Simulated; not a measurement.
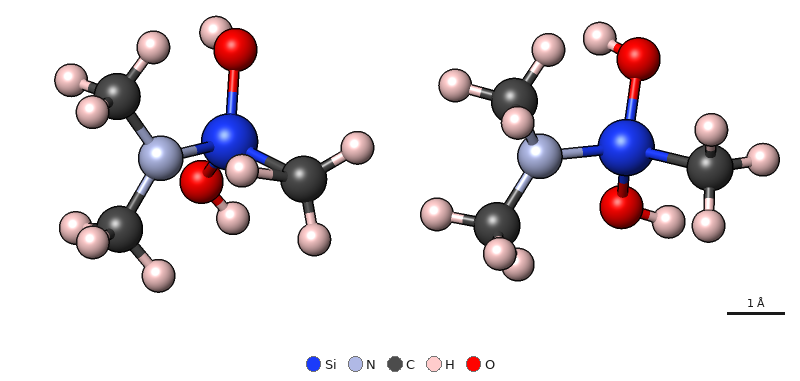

Two geometries of C3H11NO2Si (started from a transition state, displaced along its imaginary mode), drawn at one scale. One is the start of a relaxation, the other its converged end. Style: ball-and-stick. Shown at a tilt.

Theory: RKS PBE0-D4/def2-TZVP. Set-up: force threshold 0.005 eV/Å; at most 200 steps.

**Which of the two is the end point?**

The right one is the relaxed one. The energy falls by 2.099 eV in 20 geometry steps. Largest force component: 2.9 eV/Å at the start, 0.0047 eV/Å at the end. The atom that moves furthest after the best rigid fit is an H atom (1.45 Å). Largest moves by element: H 1.45 Å, O 0.63 Å, N 0.54 Å, C 0.50 Å, Si 0.17 Å. Near-neighbour distances that change, for instance: H–N 1.545 → 3.281 Å, H–Si 1.871 → 2.461 Å, C–H 1.315 → 1.093 Å, N–Si 1.775 → 1.709 Å. Bond angles that change, for instance: Si–C–H 71.4° → 110.3°, N–Si–C 91.0° → 116.3°, H–C–H 126.7° → 107.4°. Among other motions, groups turn about O–Si by about 45°, O–Si by about 35°. The run took about 40 s of wall time on a shared GPU.

Hardware used: one NVIDIA H100 GPU, with 2 threads of AMD EPYC 7R13. The host and GPU were shared with other jobs. The program was a development build.
